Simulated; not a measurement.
# Pd(100) / 2 layers LiH / Pd(100) under bias, part 2 of 2

Wanted: I(V), the biased transmission and the potential profile of Pd(100) / 2 layers LiH / Pd(100).

unnamed code; plane-wave DFT, PBE+D3(BJ), PAW files; relaxation of a short slab with its lowest layers held; PAW set soft_1 (the session's first sound run).

So far. Step 2 (Relaxing the junction's middle): The largest force component on a free atom ends at 0.0039 eV/Å, under the tolerance of 0.03, after 6 steps.

## Step 3: Under bias

This step: plane-wave DFT, PBE, PAW files; density and current solved under bias between two reservoirs (Landauer), middle relaxed in a short slab, bulk layers laid on; PAW set soft_1.

System of this step: Pd(100) / 2 layers LiH / Pd(100). The cell holds 29 atoms: 25 Pd, 2 H and 2 Li. Its edges and angles: a = 2.751 Å, b = 2.751 Å, c = 64.236 Å, α = 90.0°, β = 90.0°, γ = 90.0°. It derives from LiH and Pd. Regions: left lead, 13 atoms (13 Pd); barrier, 4 atoms (2 H and 2 Li); right lead, 12 atoms (12 Pd). Vacuum lies along c.

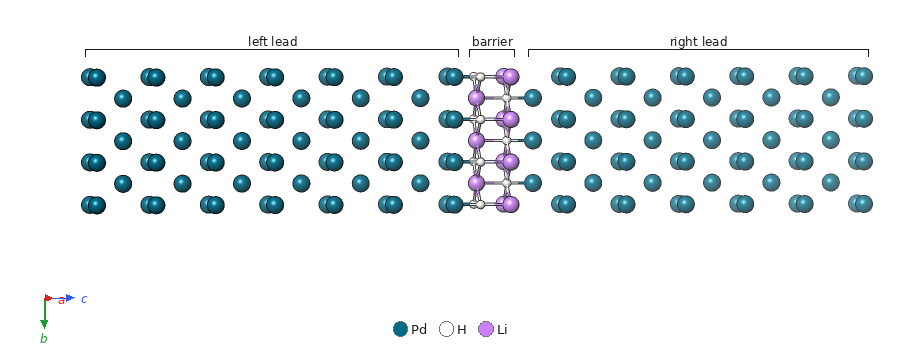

The cell of this step (palladium blue, hydrogen white, lithium purple). 1×3×1 cells are drawn. Some periodic images of atoms are drawn too.

input.yaml reads:

```yaml
crystal:
  lattice:
    - [2.7505039575, 0.0, 0.0]
    - [0.0, 2.7505039575, 0.0]
    - [0.0, 0.0, 64.2359815899]
  atoms:
    - { symbol: Pd, position: [0.0, 0.0, 0.1089731927] }
    - { symbol: Pd, position: [0.5, 0.5, 0.1392506159] }
    - { symbol: Pd, position: [0.0, 0.0, 0.1695280391] }
    - { symbol: Pd, position: [0.5, 0.5, 0.1998054623] }
    - { symbol: Pd, position: [0.0, 0.0, 0.2300828855] }
    - { symbol: Pd, position: [0.5, 0.5, 0.2603603088] }
    - { symbol: Pd, position: [0.0, 0.0, 0.290637732] }
    - { symbol: Pd, position: [0.5, 0.5, 0.3209151552] }
    - { symbol: Pd, position: [0.0, 0.0, 0.3511925784] }
    - { symbol: Pd, position: [0.5, 0.5, 0.3814700016] }
    - { symbol: Pd, position: [0.0, 0.0, 0.4117474248] }
    - { symbol: Pd, position: [0.5, 0.5, 0.4423001185] }
    - { symbol: Pd, position: [0.0, 0.0, 0.4734585167] }
    - { symbol: H, position: [0.0, 0.0, 0.5002145805] }
    - { symbol: Li, position: [0.5, 0.5, 0.4994895095] }
    - { symbol: H, position: [0.5, 0.5, 0.5303308452] }
    - { symbol: Li, position: [0.0, 0.0, 0.5310549012] }
    - { symbol: Pd, position: [0.5, 0.5, 0.5570876621] }
    - { symbol: Pd, position: [0.0, 0.0, 0.5882525752] }
    - { symbol: Pd, position: [0.5, 0.5, 0.6185299984] }
    - { symbol: Pd, position: [0.0, 0.0, 0.6488074216] }
    - { symbol: Pd, position: [0.5, 0.5, 0.6790848448] }
    - { symbol: Pd, position: [0.0, 0.0, 0.709362268] }
    - { symbol: Pd, position: [0.5, 0.5, 0.7396396912] }
    - { symbol: Pd, position: [0.0, 0.0, 0.7699171145] }
    - { symbol: Pd, position: [0.5, 0.5, 0.8001945377] }
    - { symbol: Pd, position: [0.0, 0.0, 0.8304719609] }
    - { symbol: Pd, position: [0.5, 0.5, 0.8607493841] }
    - { symbol: Pd, position: [0.0, 0.0, 0.8910268073] }
kpoints:
  mp_grid: { grid: [7, 7, 1] }
hamiltonian:
  xc: pbe
  pseudopotentials: { kind: paw, paw: { folder: soft_1 } }
scf:
  occupations: { method: fermi_dirac, width: 0.1 }
  max_iter: 80
output:
  current_voltage:
    leads: [[4, 6], [23, 25]]
    bias: [0.25, 0.5, 1.0]
    kmesh: [20, 20]
    de: 0.036
    electrode_ends: [12, 17]
  write_potential: true
  write_density: true
  volumetric_format: npy
  elf: true
```

Launch:

```bash
> dft run input.yaml --threads 4 --pin off --max-ram 15360MiB --backend cpu --events-out ev --progress --plain --runs-dir out
```

Numbers of over 12 decimals in the logs are rounded to 6 here.

The program printed:

```text
[...]
Crystal: 29 atoms, lattice volume = 485.963 Å³
Basis set: ecut = 420 eV, 9675 PW (Γ)
Bands: 275, of which v1, the nominal top of the filled ones, is band 229 counted from 1 (228 counted from 0)
Symmetry: 8 space group operations
[...]
k-points: 10 of 49
[...]
SCF iter   1: F=—  HF=-174800.384131 eV  |F-HF|=—  |Δ(HF+E_count)|=         —  Δρ=1.58e-1  dr2=1.22e3  ethr=3.10e-3  ⟨swp⟩=6.2  Hψ=10726  notcnv=0  defer=67
[...]
SCF iter  15: F=-174764.715852 eV  HF=-174764.715852 eV  |F-HF|=4.29e-8  |Δ(HF+E_count)|=   1.89e-9  Δρ=1.71e-6  dr2=4.58e-8  ethr=2.18e-11  ⟨swp⟩=12.7  Hψ=10022  notcnv=0
SCF 1 converged in 15 iterations: F = -174764.715852 eV  dr2 = 4.58e-8
[...]
bias +0 V, iteration  1: dr2 3.80e-1 eV, mean Fermi level 14.1929 eV
bias +0 V, iteration  2: dr2 1.63e-2 eV, mean Fermi level 14.1881 eV
bias +0 V, iteration  3: dr2 6.30e-3 eV, mean Fermi level 14.1949 eV
bias +0 V, iteration  4: dr2 8.85e-4 eV, mean Fermi level 14.1914 eV
bias +0 V, iteration  5: dr2 1.51e-4 eV, mean Fermi level 14.1930 eV
bias +0 V, iteration  6: dr2 2.01e-5 eV, mean Fermi level 14.1928 eV
bias +0 V, iteration  7: dr2 4.39e-6 eV, mean Fermi level 14.1928 eV
bias +0 V, iteration  8: dr2 1.20e-6 eV, mean Fermi level 14.1927 eV
bias +0 V, iteration  9: dr2 2.39e-7 eV, mean Fermi level 14.1927 eV
bias +0 V, iteration 10: dr2 3.46e-8 eV, mean Fermi level 14.1927 eV
bias +0.25 V, iteration  1: dr2 6.67e2 eV, mean Fermi level 14.2051 eV
bias +0.25 V, iteration  2: dr2 1.11e2 eV, mean Fermi level 14.1872 eV
bias +0.25 V, iteration  3: dr2 2.41e-1 eV, mean Fermi level 14.1886 eV
bias +0.25 V, iteration  4: dr2 7.54e-3 eV, mean Fermi level 14.1848 eV
bias +0.25 V, iteration  5: dr2 1.57e-3 eV, mean Fermi level 14.1860 eV
bias +0.25 V, iteration  6: dr2 2.28e-4 eV, mean Fermi level 14.1855 eV
bias +0.25 V, iteration  7: dr2 1.34e-4 eV, mean Fermi level 14.1856 eV
bias +0.25 V, iteration  8: dr2 6.08e-6 eV, mean Fermi level 14.1856 eV
bias +0.25 V, iteration  9: dr2 3.03e-6 eV, mean Fermi level 14.1856 eV
bias +0.25 V, iteration 10: dr2 4.34e-7 eV, mean Fermi level 14.1856 eV
bias +0.25 V, iteration 11: dr2 8.12e-8 eV, mean Fermi level 14.1856 eV
bias +0.5 V, iteration  1: dr2 1.18e0 eV, mean Fermi level 14.1806 eV
bias +0.5 V, iteration  2: dr2 2.29e-1 eV, mean Fermi level 14.1802 eV
bias +0.5 V, iteration  3: dr2 7.39e-1 eV, mean Fermi level 14.1822 eV
bias +0.5 V, iteration  4: dr2 3.41e-2 eV, mean Fermi level 14.1828 eV
bias +0.5 V, iteration  5: dr2 1.03e-3 eV, mean Fermi level 14.1827 eV
bias +0.5 V, iteration  6: dr2 7.96e-4 eV, mean Fermi level 14.1832 eV
bias +0.5 V, iteration  7: dr2 1.99e-4 eV, mean Fermi level 14.1830 eV
bias +0.5 V, iteration  8: dr2 9.26e-5 eV, mean Fermi level 14.1830 eV
bias +0.5 V, iteration  9: dr2 1.79e-5 eV, mean Fermi level 14.1830 eV
bias +0.5 V, iteration 10: dr2 2.28e-6 eV, mean Fermi level 14.1830 eV
bias +0.5 V, iteration 11: dr2 8.36e-7 eV, mean Fermi level 14.1830 eV
bias +0.5 V, iteration 12: dr2 3.48e-7 eV, mean Fermi level 14.1830 eV
bias +0.5 V, iteration 13: dr2 1.30e-7 eV, mean Fermi level 14.1830 eV
bias +0.5 V, iteration 14: dr2 6.13e-8 eV, mean Fermi level 14.1830 eV
bias +1 V, iteration  1: dr2 8.73e-1 eV, mean Fermi level 14.1709 eV
bias +1 V, iteration  2: dr2 3.44e0 eV, mean Fermi level 14.1665 eV
bias +1 V, iteration  3: dr2 3.78e-1 eV, mean Fermi level 14.1702 eV
bias +1 V, iteration  4: dr2 8.34e-1 eV, mean Fermi level 14.1669 eV
bias +1 V, iteration  5: dr2 1.23e-1 eV, mean Fermi level 14.1667 eV
[...]
bias +1 V, iteration 10: dr2 9.00e-5 eV, mean Fermi level 14.1666 eV
bias +1 V, iteration 11: dr2 7.49e-5 eV, mean Fermi level 14.1667 eV
bias +1 V, iteration 12: dr2 1.97e-5 eV, mean Fermi level 14.1666 eV
bias +1 V, iteration 13: dr2 1.61e-5 eV, mean Fermi level 14.1666 eV
bias +1 V, iteration 14: dr2 4.79e-6 eV, mean Fermi level 14.1666 eV
bias +1 V, iteration 15: dr2 2.52e-6 eV, mean Fermi level 14.1667 eV
bias +1 V, iteration 16: dr2 9.83e-7 eV, mean Fermi level 14.1667 eV
bias +1 V, iteration 17: dr2 1.49e-6 eV, mean Fermi level 14.1667 eV
bias +1 V, iteration 18: dr2 1.33e-6 eV, mean Fermi level 14.1667 eV
bias +1 V, iteration 19: dr2 7.31e-7 eV, mean Fermi level 14.1667 eV
bias +1 V, iteration 20: dr2 1.16e-7 eV, mean Fermi level 14.1667 eV
bias +1 V, iteration 21: dr2 2.85e-8 eV, mean Fermi level 14.1667 eV
transmission: 297 of 2970 steps passed
transmission: 597 of 2970 steps passed
[...]
transmission: 3036 of 3036 steps passed
WARN: The output density's exchange-correlation potential varies sharply where the density is thin. Do not read a vacuum level from v_tot or v_xc, or from such a field of the output density. On a cell that repeats whose density bears no net charge and no dipole along the vacuum's axis use v_es (v_loc + v_h of the components); under efield.dipole_correction with no amplitude use v_es + v_field, which holds any externa [...]
SCF converged after 15 iterations
Free energy (F): -174764.715852 eV
[...]
Internal energy: -174763.163227 eV  (E = F + TS)
E sigma→0 (E₀):  -174763.939539 eV
Entropy (-TS):   -1.552625 eV (-53.539 meV/atom)
Fermi energy:    14.187026 eV
[...]
--- Band table (eV; the first three rows and the last of 10) ---
  k-point 0: bands = [... 225 lower, 13.7815, 13.8719, 13.9038, 13.9741, 13.9741, 13.9896, 14.0056, 14.0326, ... 42 higher]
  k-point 1: bands = [... 225 lower, 13.6574, 13.6788, 13.6943, 13.7115, 13.7798, 13.8549, 13.8961, 13.9656, ... 42 higher]
  k-point 2: bands = [... 225 lower, 13.7473, 13.8404, 13.8489, 13.9311, 13.9409, 13.9579, 14.0058, 14.0736, ... 42 higher]
  k-point 9: bands = [... 225 lower, 14.3947, 14.5354, 14.5359, 14.7388, 16.5223, 16.5689, 16.8334, 16.9573, ... 42 higher]
--- Current–voltage curve ---
  leads      : [4, 6] from 7.00 to 26.45 and [23, 25] from 37.79 to 57.24 Å, reservoirs outside 19.38 and 44.86
  electrodes : end at 30.41 and 35.79 Å
  density    : 310 bands, filled at a thermal energy of 1.000e-1 eV; current at 300 K
  bias (V)   current (A)   every other point   every other energy   edges, levels   drop (V)   electrons moved   misfit (meV)   iterations
        +0      0.0000e0            0.0000e0             0.0000e0        0.0000e0     +0.000            0.00e0           44.3   10
     +0.25     5.1328e-6           5.2111e-6            5.1330e-6       2.4712e-8     +0.226           1.77e-3           45.9   11
      +0.5     1.0440e-5           1.0176e-5            1.0445e-5       7.8529e-8     +0.463           6.22e-3           44.6   14
        +1     2.0379e-5           2.0190e-5            2.0382e-5       1.3992e-7     +0.923           9.33e-3           59.2   21
  At 0 V the conductance is 2.1792e-5 S, 2.8805e14 S/m².
```

The job ended after 26 min (4 threads of Arm Neoverse V2, shared host; peak memory 3.6 GiB; 79 min of CPU time).

Numbers from this step:

| Quantity | Value |
| --- | --- |
| free energy | -174764.7159 eV |
| energy at zero smearing | -174763.9395 eV |
| Fermi energy | 14.19 eV |
| conductance at 0 V | 2.88e14 S/m² |
| conductance at 0 V per cell | 0.2813 G₀ |
| current at 0.25 V | 5.13e-6 A |
| voltage drop at 0.25 V | 0.2261 V |
| current at 0.5 V | 1.04e-5 A |
| voltage drop at 0.5 V | 0.4634 V |
| current at 1 V | 2.04e-5 A |
| voltage drop at 1 V | 0.9233 V |
| cell area | 7.565 Å² |
| I/V at the lowest positive bias, per cell | 0.2650 G₀ |

Cell area 7.565 Å². Table of current through one cell, I by bias:

| bias (V) | current through one cell, I (μA) |
| --- | --- |
| 0.000 | 0 |
| 0.250 | 5.13 |
| 0.500 | 10.4 |
| 1.000 | 20.4 |

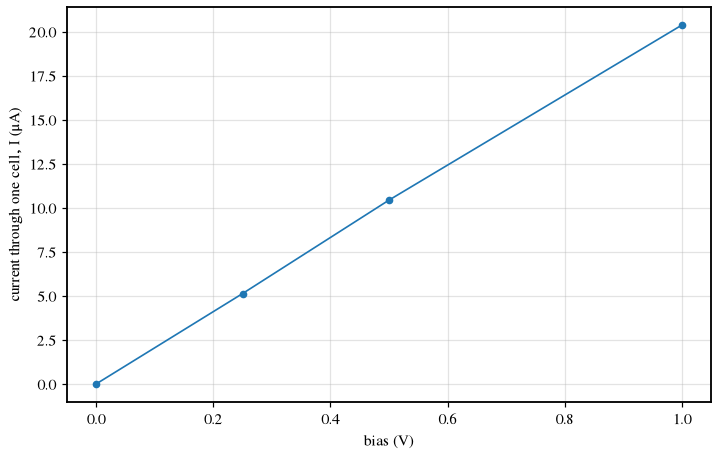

Current through one cell, I, plotted against bias.

Curves for up to five of the biases; the window between the two Fermi levels is ±V/2. Transmission per spin, zone mean against energy, zero at the mean Fermi level; read off at these points:

| energy (eV) | 0 V | 0.25 V | 0.5 V | 1 V |
| --- | --- | --- | --- | --- |
| -0.70 | - | - | - | 0.162 |
| -0.60 | - | - | - | 0.204 |
| -0.50 | - | - | 0.254 | 0.221 |
| -0.43 | - | - | 0.312 | 0.232 |
| -0.40 | - | - | 0.308 | 0.224 |
| -0.32 | - | 0.353 | 0.310 | 0.220 |
| -0.30 | - | 0.346 | 0.305 | 0.228 |
| -0.25 | 0.363 | 0.308 | 0.312 | 0.226 |
| -0.20 | 0.378 | 0.294 | 0.305 | 0.266 |
| -0.18 | 0.381 | 0.291 | 0.307 | 0.273 |
| -0.10 | 0.325 | 0.271 | 0.269 | 0.288 |
| 0.00 | 0.275 | 0.264 | 0.260 | 0.293 |
| 0.10 | 0.272 | 0.259 | 0.263 | 0.289 |
| 0.20 | 0.265 | 0.264 | 0.263 | 0.272 |
| 0.30 | - | 0.267 | 0.266 | 0.275 |
| 0.40 | - | - | 0.270 | 0.282 |
| 0.50 | - | - | 0.274 | 0.269 |
| 0.60 | - | - | - | 0.273 |
| 0.70 | - | - | - | 0.267 |

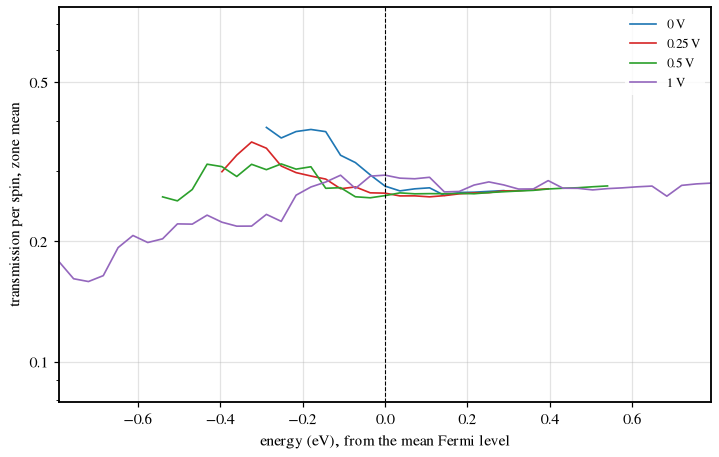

Transmission per spin, zone mean, plotted against energy.

Open channels of the leads at 0 V, zone mean against energy, zero at the Fermi level:

| energy (eV) | channels left | channels right |
| --- | --- | --- |
| -0.288 | 2.31 | 2.31 |
| -0.252 | 2.26 | 2.28 |
| -0.216 | 2.38 | 2.38 |
| -0.180 | 2.47 | 2.47 |
| -0.144 | 2.38 | 2.38 |
| -0.108 | 2.11 | 2.11 |
| -0.072 | 1.88 | 1.88 |
| -0.036 | 1.63 | 1.63 |
| 0.000 | 1.39 | 1.39 |
| 0.036 | 1.25 | 1.23 |
| 0.072 | 1.13 | 1.13 |
| 0.108 | 1.08 | 1.08 |
| 0.144 | 0.912 | 0.912 |
| 0.180 | 0.902 | 0.902 |
| 0.216 | 0.912 | 0.912 |
| 0.252 | 0.723 | 0.723 |
| 0.288 | 0.623 | 0.623 |

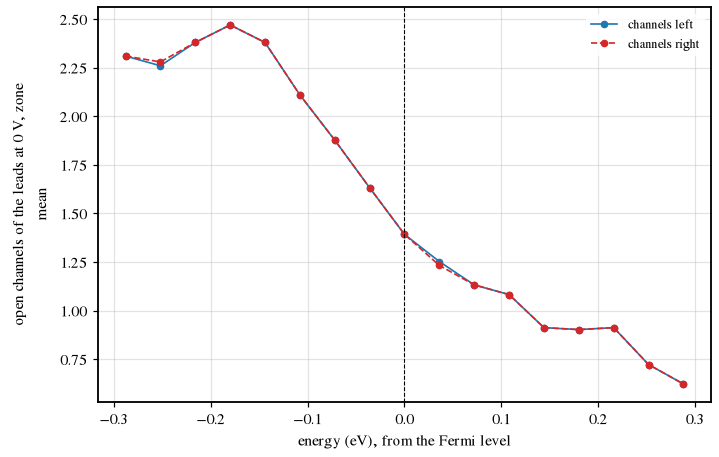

Open channels of the leads at 0 V, zone mean, plotted against energy.

Table of Hartree potential energy less that at 0 V, planar mean by z:

| z (Å) | 0.25 V (eV) | 0.5 V (eV) | 1 V (eV) |
| --- | --- | --- | --- |
| 0 | -0.00589 | -0.00754 | -0.0233 |
| 5 | 0.104 | 0.213 | 0.419 |
| 10 | 0.117 | 0.238 | 0.470 |
| 15 | 0.113 | 0.231 | 0.456 |
| 20 | 0.104 | 0.219 | 0.426 |
| 25 | 0.106 | 0.223 | 0.435 |
| 30 | 0.0953 | 0.202 | 0.420 |
| 35 | -0.0389 | -0.145 | -0.221 |
| 40 | -0.119 | -0.243 | -0.499 |
| 45 | -0.123 | -0.243 | -0.496 |
| 50 | -0.127 | -0.249 | -0.507 |
| 55 | -0.132 | -0.259 | -0.524 |
| 60 | -0.101 | -0.197 | -0.404 |

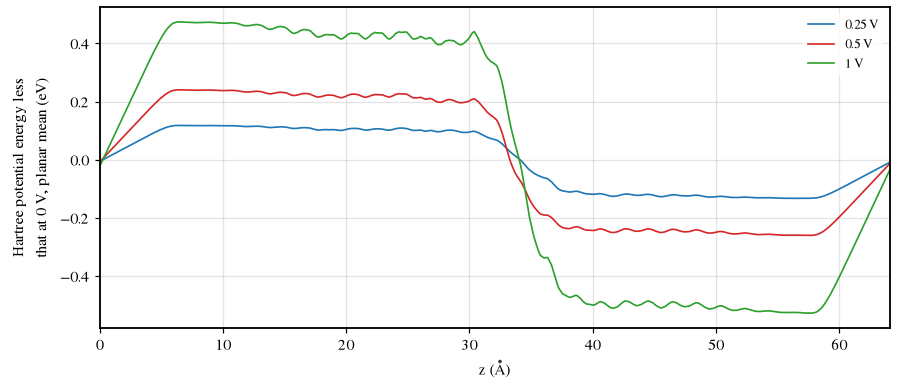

Hartree potential energy less that at 0 V, planar mean, plotted against z.

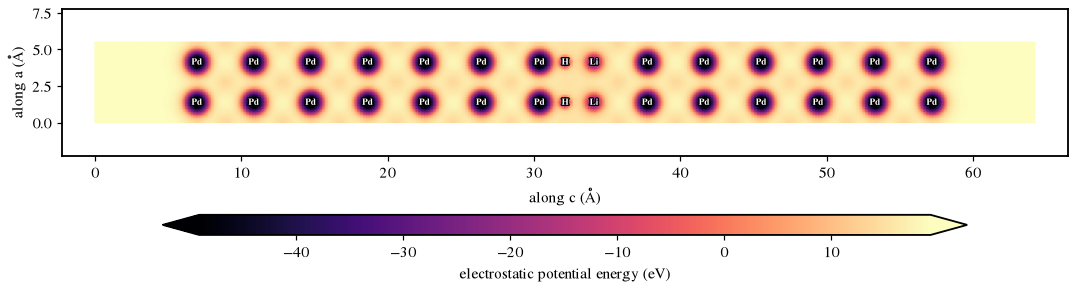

Electrostatic potential energy in the ca plane at fractional y = 0.000, with atoms of Pd and H and Li within 0.2 Å of it. With pseudopotentials it is smooth inside the atoms' cores, unlike the true potential. The map starts off the cell's origin, so that atoms lie inside it.

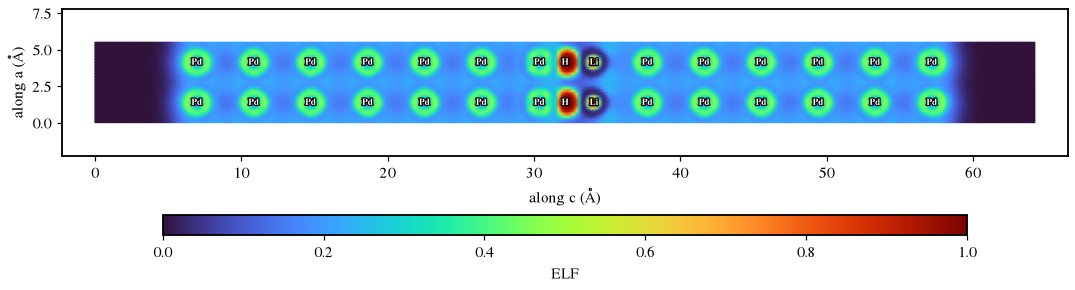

ELF in the ca plane at fractional y = 0.000, with atoms of Pd and H and Li within 0.2 Å of it. It is the smooth field of the valence electrons, not physical close to the nuclei. The map starts off the cell's origin, so that atoms lie inside it.

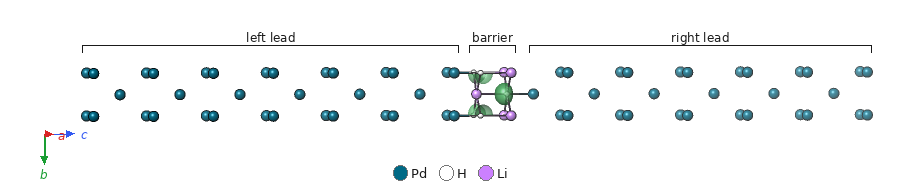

Surface of ELF = 0.85.

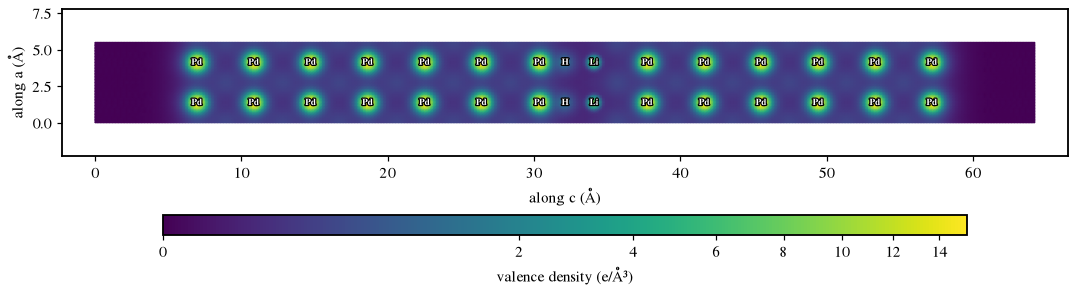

Valence density in the ca plane at fractional y = 0.000, with atoms of Pd and H and Li within 0.2 Å of it. It is the smooth field of the valence electrons, not physical close to the nuclei. The map starts off the cell's origin, so that atoms lie inside it. The colour scale is stretched toward low values.

The biased cycles converged, and the potential of a lead differs from one period to the next by at most 59 meV, more than the few hundredths of an eV wanted.

By hand: at 1 V the transmission averages 0.264 per spin between −V/2 and V/2, so I ≈ G0 T V = 7.748×10⁻⁵ S × 0.264 × 1 V = 2.0e-5 A, against 2.0e-5 A from the program's sum.

## Step 4: Slope of the curve

This step: plane-wave DFT, PBE, PAW files; density and current solved under bias between two reservoirs (Landauer), differences of the sweep; PAW set soft_1.

Table of dI/dV by differences by bias:

| bias (V) | dI/dV by differences (G0 a cell) |
| --- | --- |
| 0.125 | 0.265 |
| 0.375 | 0.274 |
| 0.750 | 0.257 |

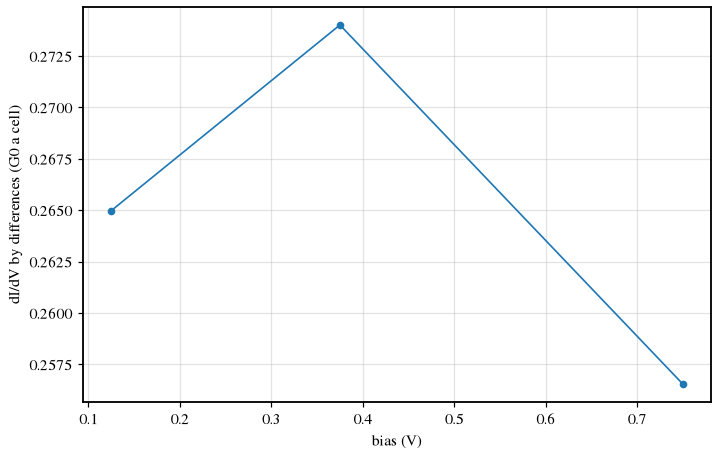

dI/dV by differences against bias.

## Step 5: What came out

- conductance at 0 V: 2.9e14 S/m²
- current density at 0.25 V: 6.78e13 A/m²
- current density at 0.5 V: 1.38e14 A/m²
- current density at 1 V: 2.69e14 A/m²
- voltage drop at 1 V: 0.923 V

**Reading.** The junction passes 2.7e14 A/m² at 1 V and has a conductance of 2.9e14 S/m² at 0 V. With 0.28 G0 per surface cell the junction lies between tunnelling and contact. 92.3 % of the bias falls between the cuts in the two leads at 1 V, the rest at the reservoirs. I/V changes by a factor of 0.99 from 0.25 to 1 V: the curve is close to ohmic. The leads' potential fails to repeat by up to 59 meV, more than the few hundredths of an eV wanted. On every other k-point the current differs by up to 2.5 % (at 0.5 V), a sign, though no proof, that the mesh serves. So thin a layer is no tunnel barrier yet. The LiH is strained by -4.7 % in plane.

[Logs are printed without paths, hosts, clocks, repeated set-up lines and the standing remarks that a program may print on its own settings, such as how far it seeks lower states.]

[Hosts, paths, dates, database ids (printed as entryN), source tags and the programs' standing remarks are cut or masked in the printed files.]
